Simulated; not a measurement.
**Geometry relaxation of C18H3B (part 3 of 3)**

Continued. System: C18H3B (slab, 22 atoms in the cell). Method: DFT PBE, scalar-relativistic, plane waves, PAW, PAW set soft_1, no spin polarisation; cutoff 420 eV, 2×2×1 k-mesh, Fermi–Dirac smearing of 0.05 eV. It belongs to a series of runs on one base structure; here: end point A relaxed.

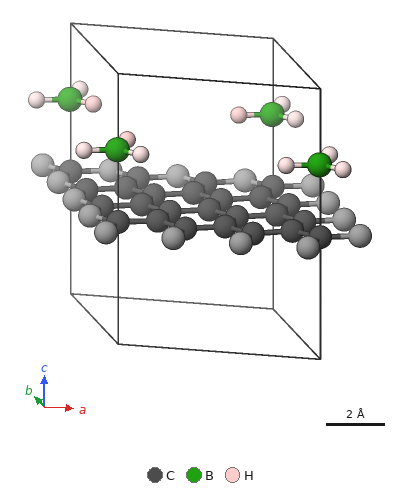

**Figure 1.** The geometry at step 11 of the log (ball-and-stick view of the cell of the calculation, with the vacuum cut short, seen slightly off an axis; neighbours outside the cell are drawn fainter).

Trajectory as extended XYZ, continued
```
22
Lattice="7.3980 0.0000 0.0000 -3.6990 6.4069 0.0000 0.0000 0.0000 12.0000" Properties=species:S:1:pos:R:3:forces:R:3 step=8 energy=-4719.14846
C     0.0228   -0.0970    0.8548   -0.0011   0.0055   0.0522
C     1.2603    0.6172    0.8179    0.1040   0.0753  -0.0084
C    -1.2122    2.0432    0.8026   -0.0931  -0.0021  -0.0140
C     0.0227    2.7571    0.7990   -0.0043   0.0727   0.0066
C    -2.4402    4.1786    0.7986    0.0163  -0.0455   0.0009
C    -1.2120    4.8882    0.7924   -0.0031  -0.0826   0.0094
C     2.4864   -0.0932    0.7958    0.0184   0.1043  -0.0056
C     3.7217    0.6225    0.7891    0.0160  -0.0140   0.0193
C     1.2581    2.0430    0.8026    0.0979  -0.0224  -0.0109
C     2.4881    2.7513    0.7956   -0.0697   0.0155  -0.0135
C     0.0226    4.1746    0.7898    0.0321  -0.0161   0.0046
C     1.2595    4.8884    0.7919   -0.0633  -0.0585   0.0068
C     4.9588   -0.0930    0.7953   -0.0714   0.0665  -0.0050
C     6.1837    0.6170    0.8174   -0.0672   0.0778  -0.0039
C     3.7214    2.0384    0.7952    0.0167  -0.0292   0.0045
C     4.9560    2.7519    0.7957    0.0572   0.0065  -0.0092
C     2.4863    4.1790    0.7979    0.0176  -0.0591   0.0070
C     3.7219    4.8913    0.8197   -0.0020  -0.1247  -0.0140
B     3.7201    6.1779    3.4480    0.0083  -0.0091   0.2146
H     2.6886    5.5769    3.5222   -0.0719  -0.0344  -0.0835
H     4.7555    5.5830    3.5259    0.0609  -0.0261  -0.0863
H     3.7158    7.3691    3.5482    0.0018   0.0998  -0.0715
22
Lattice="7.3980 0.0000 0.0000 -3.6990 6.4069 0.0000 0.0000 0.0000 12.0000" Properties=species:S:1:pos:R:3:forces:R:3 step=9 energy=-4719.15246
C     0.0243   -0.1069    0.8454   -0.0054   0.0297   0.0199
C     1.2620    0.6086    0.8151    0.0525   0.0133  -0.0467
C    -1.2115    2.0345    0.7975   -0.0001  -0.0001  -0.0023
C     0.0243    2.7488    0.7932   -0.0011  -0.0391   0.0128
C    -2.4392    4.1683    0.7949    0.0429  -0.0183  -0.0366
C    -1.2107    4.8781    0.7894   -0.0107  -0.0300   0.0063
C     2.4883   -0.1016    0.7919   -0.0074   0.0302   0.0102
C     3.7232    0.6131    0.7847    0.0058  -0.0357   0.0166
C     1.2607    2.0341    0.7974   -0.0017  -0.0086   0.0044
C     2.4895    2.7412    0.7904   -0.0175   0.0203  -0.0026
C     0.0242    4.1650    0.7859    0.0096   0.0310   0.0083
C     1.2601    4.8784    0.7887    0.0013  -0.0224   0.0039
C     4.9589   -0.1018    0.7911   -0.0050   0.0161   0.0086
C     6.1850    0.6083    0.8141   -0.0381   0.0057  -0.0373
C     3.7231    2.0285    0.7896    0.0084   0.0208   0.0054
C     4.9578    2.7417    0.7904    0.0087   0.0156   0.0033
C     2.4884    4.1685    0.7940   -0.0370  -0.0121  -0.0305
C     3.7234    4.8798    0.8084   -0.0078  -0.0243   0.0544
B     3.7137    6.2230    3.5019    0.0068  -0.0765  -0.1017
H     2.6800    5.6156    3.5302   -0.0034   0.0232   0.0355
H     4.7512    5.6217    3.5341   -0.0031   0.0288   0.0360
H     3.7094    7.4185    3.5672    0.0022   0.0319   0.0308
22
Lattice="7.3980 0.0000 0.0000 -3.6990 6.4069 0.0000 0.0000 0.0000 12.0000" Properties=species:S:1:pos:R:3:forces:R:3 step=10 energy=-4719.15298
C     0.0225   -0.1100    0.8537    0.0410   0.0270  -0.0020
C     1.2643    0.6063    0.8148   -0.1262  -0.0829   0.0235
C    -1.2127    2.0302    0.7996   -0.0053   0.0347  -0.0092
C     0.0233    2.7424    0.7977   -0.0052   0.0589  -0.0059
C    -2.4377    4.1634    0.7964   -0.1098   0.0939   0.0311
C    -1.2112    4.8726    0.7938    0.0154   0.1051  -0.0045
C     2.4882   -0.1034    0.7963    0.0042  -0.1103  -0.0064
C     3.7224    0.6093    0.7908   -0.0231   0.0847  -0.0003
C     1.2601    2.0298    0.7998    0.0108   0.0488  -0.0159
C     2.4874    2.7393    0.7929    0.0422  -0.1050  -0.0049
C     0.0232    4.1612    0.7910   -0.0228  -0.0741   0.0061
C     1.2575    4.8733    0.7931    0.0126   0.0872  -0.0003
C     4.9562   -0.1046    0.7957    0.0424  -0.0783  -0.0022
C     6.1813    0.6051    0.8148    0.0628  -0.0556   0.0188
C     3.7227    2.0270    0.7940   -0.0324  -0.0226   0.0004
C     4.9578    2.7394    0.7933   -0.0159  -0.0804  -0.0104
C     2.4846    4.1641    0.7960    0.0877   0.0872   0.0273
C     3.7215    4.8753    0.8186    0.0226  -0.0196  -0.0360
B     3.7188    6.2365    3.4724   -0.0039   0.0128   0.0020
H     2.6836    5.6342    3.5206   -0.0079  -0.0010   0.0007
H     4.7573    5.6402    3.5234    0.0099  -0.0020  -0.0010
H     3.7151    7.4338    3.5467    0.0010  -0.0084  -0.0108
22
Lattice="7.3980 0.0000 0.0000 -3.6990 6.4069 0.0000 0.0000 0.0000 12.0000" Properties=species:S:1:pos:R:3:forces:R:3 step=11 energy=-4719.15408
C     0.0230   -0.1096    0.8537    0.0049   0.0183   0.0054
C     1.2623    0.6057    0.8158   -0.0193  -0.0080   0.0013
C    -1.2129    2.0311    0.7991   -0.0002   0.0086  -0.0029
C     0.0230    2.7445    0.7968    0.0007   0.0007  -0.0009
C    -2.4394    4.1649    0.7978   -0.0183   0.0124   0.0027
C    -1.2118    4.8743    0.7938    0.0093   0.0085   0.0014
C     2.4874   -0.1043    0.7961    0.0092  -0.0112  -0.0006
C     3.7220    0.6097    0.7901   -0.0029   0.0046   0.0013
C     1.2598    2.0306    0.7991    0.0012   0.0130  -0.0036
C     2.4880    2.7385    0.7927    0.0003  -0.0164  -0.0010
C     0.0230    4.1618    0.7908   -0.0005  -0.0063   0.0025
C     1.2585    4.8748    0.7933   -0.0068   0.0041   0.0028
C     4.9573   -0.1048    0.7956    0.0006  -0.0059   0.0008
C     6.1826    0.6052    0.8156    0.0086  -0.0064   0.0021
C     3.7220    2.0260    0.7935   -0.0002   0.0062   0.0007
C     4.9568    2.7389    0.7929   -0.0019  -0.0156  -0.0011
C     2.4863    4.1653    0.7973    0.0161   0.0136   0.0036
C     3.7220    4.8763    0.8178   -0.0001  -0.0234  -0.0078
B     3.7192    6.2350    3.4729   -0.0019  -0.0111   0.0003
H     2.6840    5.6320    3.5200   -0.0038   0.0031   0.0014
H     4.7578    5.6381    3.5231    0.0040   0.0033  -0.0003
H     3.7153    7.4314    3.5477    0.0010   0.0080  -0.0079
22
Lattice="7.3980 0.0000 0.0000 -3.6990 6.4069 0.0000 0.0000 0.0000 12.0000" Properties=species:S:1:pos:R:3:forces:R:3 step=12 energy=-4719.15408
C     0.0230   -0.1096    0.8537    0.0054   0.0188   0.0053
C     1.2623    0.6057    0.8158   -0.0193  -0.0082   0.0013
C    -1.2129    2.0311    0.7991   -0.0012   0.0083  -0.0029
C     0.0230    2.7445    0.7968    0.0013   0.0007  -0.0009
C    -2.4394    4.1649    0.7978   -0.0176   0.0121   0.0027
C    -1.2118    4.8743    0.7938    0.0089   0.0087   0.0014
C     2.4874   -0.1043    0.7961    0.0090  -0.0115  -0.0006
C     3.7220    0.6097    0.7901   -0.0022   0.0047   0.0013
C     1.2598    2.0306    0.7991    0.0013   0.0138  -0.0036
C     2.4880    2.7385    0.7927   -0.0006  -0.0158  -0.0010
C     0.0230    4.1618    0.7908    0.0003  -0.0063   0.0025
C     1.2585    4.8748    0.7933   -0.0068   0.0032   0.0028
C     4.9573   -0.1048    0.7956    0.0003  -0.0053   0.0007
C     6.1826    0.6052    0.8156    0.0079  -0.0057   0.0020
C     3.7220    2.0260    0.7935    0.0006   0.0060   0.0007
C     4.9568    2.7389    0.7929   -0.0015  -0.0163  -0.0011
C     2.4863    4.1653    0.7973    0.0146   0.0127   0.0036
C     3.7220    4.8763    0.8178    0.0004  -0.0233  -0.0077
B     3.7192    6.2350    3.4729   -0.0019  -0.0111   0.0002
H     2.6840    5.6320    3.5200   -0.0038   0.0031   0.0014
H     4.7578    5.6381    3.5231    0.0041   0.0033  -0.0003
H     3.7153    7.4314    3.5477    0.0010   0.0081  -0.0079
22
Lattice="7.3980 0.0000 0.0000 -3.6990 6.4069 0.0000 0.0000 0.0000 12.0000" Properties=species:S:1:pos:R:3:forces:R:3 step=13 energy=-4719.15420
C     0.0230   -0.1114    0.8546    0.0033   0.0152   0.0127
C     1.2620    0.6036    0.8169   -0.0047   0.0001   0.0013
C    -1.2127    2.0291    0.8006   -0.0010   0.0023  -0.0027
C     0.0230    2.7424    0.7987   -0.0003  -0.0056  -0.0017
C    -2.4397    4.1628    0.7989   -0.0123   0.0058   0.0046
C    -1.2115    4.8724    0.7962    0.0063  -0.0047  -0.0007
C     2.4876   -0.1066    0.7981    0.0069   0.0044  -0.0019
C     3.7220    0.6076    0.7927    0.0002  -0.0072  -0.0006
C     1.2596    2.0286    0.8005    0.0024   0.0028  -0.0033
C     2.4882    2.7363    0.7943    0.0021  -0.0049  -0.0013
C     0.0230    4.1598    0.7937    0.0025   0.0075  -0.0010
C     1.2585    4.8729    0.7961   -0.0115  -0.0057  -0.0009
C     4.9573   -0.1070    0.7982   -0.0075   0.0045  -0.0016
C     6.1829    0.6031    0.8172    0.0013   0.0025  -0.0002
C     3.7220    2.0240    0.7954    0.0013   0.0101  -0.0003
C     4.9567    2.7367    0.7945   -0.0031  -0.0060  -0.0017
C     2.4865    4.1633    0.7988    0.0136   0.0036   0.0037
C     3.7220    4.8740    0.8182    0.0010  -0.0258  -0.0035
B     3.7189    6.2439    3.4641    0.0005  -0.0039   0.0016
H     2.6836    5.6419    3.5146   -0.0082  -0.0018   0.0022
H     4.7574    5.6475    3.5166    0.0071  -0.0014   0.0011
H     3.7156    7.4405    3.5367    0.0004   0.0083  -0.0059
```

This output came from the following input.

The input
```yaml
crystal:
  lattice:
    - [7.398, 0.0, 0.0]
    - [-3.699, 6.406856, 0.0]
    - [0.0, 0.0, 12.0]
  atoms:
    - { symbol: C, position: [0.0, 0.0, 0.0833333] }
    - { symbol: C, position: [0.2222222, 0.1111111, 0.0833333] }
    - { symbol: C, position: [0.0, 0.3333333, 0.0833333] }
    - { symbol: C, position: [0.2222222, 0.4444444, 0.0833333] }
    - { symbol: C, position: [0.0, 0.6666667, 0.0833333] }
    - { symbol: C, position: [0.2222222, 0.7777778, 0.0833333] }
    - { symbol: C, position: [0.3333333, 0.0, 0.0833333] }
    - { symbol: C, position: [0.5555556, 0.1111111, 0.0833333] }
    - { symbol: C, position: [0.3333333, 0.3333333, 0.0833333] }
    - { symbol: C, position: [0.5555556, 0.4444444, 0.0833333] }
    - { symbol: C, position: [0.3333333, 0.6666667, 0.0833333] }
    - { symbol: C, position: [0.5555556, 0.7777778, 0.0833333] }
    - { symbol: C, position: [0.6666667, 0.0, 0.0833333] }
    - { symbol: C, position: [0.8888889, 0.1111111, 0.0833333] }
    - { symbol: C, position: [0.6666667, 0.3333333, 0.0833333] }
    - { symbol: C, position: [0.8888889, 0.4444444, 0.0833333] }
    - { symbol: C, position: [0.6666667, 0.6666667, 0.0833333] }
    - { symbol: C, position: [0.8888889, 0.7777778, 0.0833333] }
    - { symbol: B, position: [0.9659424, 0.8981513, 0.2075] }
    - { symbol: H, position: [0.7802197, 0.8073912, 0.222375] }
    - { symbol: H, position: [1.0567026, 0.8031929, 0.222375] }
    - { symbol: H, position: [1.0609049, 1.0838699, 0.222375] }
basis:
  ecutwfc: 420.0
kpoints:
  mp_grid: { grid: [2, 2, 1] }
hamiltonian:
  xc: pbe
  pseudopotentials: { kind: paw, paw: { folder: soft_1 } }
scf:
  occupations: { method: fermi_dirac, width: 0.05 }
  lower_state_search: "off"
relax:
  f_tol: 0.03
  max_steps: 60
  adjacent_minimum: "off"
```

Run as:
```bash
dft run input.yaml --threads 1 --pin off --max-ram 3072MiB --backend cpu --events-out ev --progress --plain --runs-dir out
```

Key numbers

| quantity | value |
| --- | --- |
| outcome | converged |
| electrons treated | 78 |
| free energy | −4719.1542 eV |
| Fermi energy | −1.075 eV |
| final volume | 568.78 Å³ |
| largest force (length of the vector) at the end | 0.026 eV/Å |
| hardware | 1 thread of Arm Neoverse V1, 24 GiB of memory available, shared host |
| wall time | 94 s |
| peak memory | 0.64 GiB |

Remarks

The k-point mesh may be coarse for a cell of this size, so the results may not be converged.
